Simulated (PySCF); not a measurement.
# C5H8F2OSi: NMR shielding calculation

- system: C5H8F2OSi
- method: GIAO KT3/6-311G** NMR shielding, non-relativistic, gas phase (PySCF 2.14.0)

The run did not end well. The geometry comes from this level: GFN2-xTB.

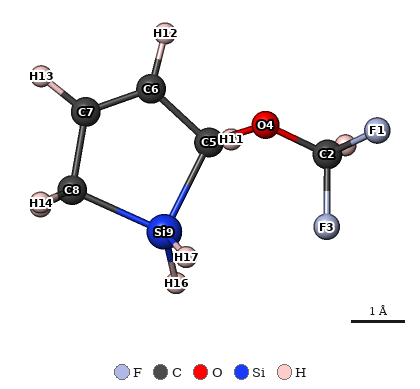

The structure (ball-and-stick view, seen on its broad side; atoms are numbered from 1 in the order of the input). Bond lengths as drawn: C–C 1.32 to 1.50 Å, C–F 1.34 to 1.37 Å, C–H 1.08 to 1.11 Å, C–O 1.33 to 1.45 Å, C–Si 1.91 to 1.93 Å and H–Si 1.46 Å.

**Input**
```
{"job": {"kind": "nmr", "xc": "KT3", "basis": "6-311G**", "pop": true, "scf": {"level_shift": 2.0, "max_cycle": 1}}, "charge": 0, "multiplicity": 1}
F      3.749431    -0.109800     0.669981
C      2.579972    -0.531381     0.171047
F      2.296902    -1.701649     0.834845
O      1.655200     0.401587     0.373935
C      0.375632     0.095893    -0.230623
C     -0.411377     1.366040    -0.352415
C     -1.646879     1.383380     0.118196
C     -2.205637     0.149016     0.760889
Si    -0.719965    -1.046883     0.873055
H      2.730772    -0.820492    -0.891511
H      0.579817    -0.308947    -1.233482
H      0.062589     2.216556    -0.816680
H     -2.278030     2.257151     0.046921
H     -2.648291     0.399015     1.725806
H     -3.019231    -0.245531     0.149349
H     -0.943595    -2.339529     0.223923
H     -0.164307    -1.152396     2.216314
```

The first line tells a small driver script what to run in PySCF; the rest is the geometry in Å.

Launch command:
```bash
OMP_NUM_THREADS=1 python <driver script> task.json out
```

**What the program printed**
```
final grid: 145360 points
cycle   1  E = -768.1199736330  dE =  1.581e+00  |g| = 1.571e+00  |ddm| = 3.210e+00
SCF not converged, last energy = -768.1199736330
```

**What the run reported**

- outcome: not converged
- total energy: −768.119974 hartree
- HOMO: 25.20 eV
- LUMO: 39.46 eV
- dipole moment: 5.85 D
- hardware: 1 CPU thread, shared host
- wall time: 11 s
- peak memory: 0.62 GiB

**Diagnosis**

Some settings of this run were drawn to be unusual or wrong. The run did not converge. At least one of its steps failed, so the values that rest on that step are not results.

Hardware used: one thread of Arm Neoverse N1. The machine was shared with other jobs.
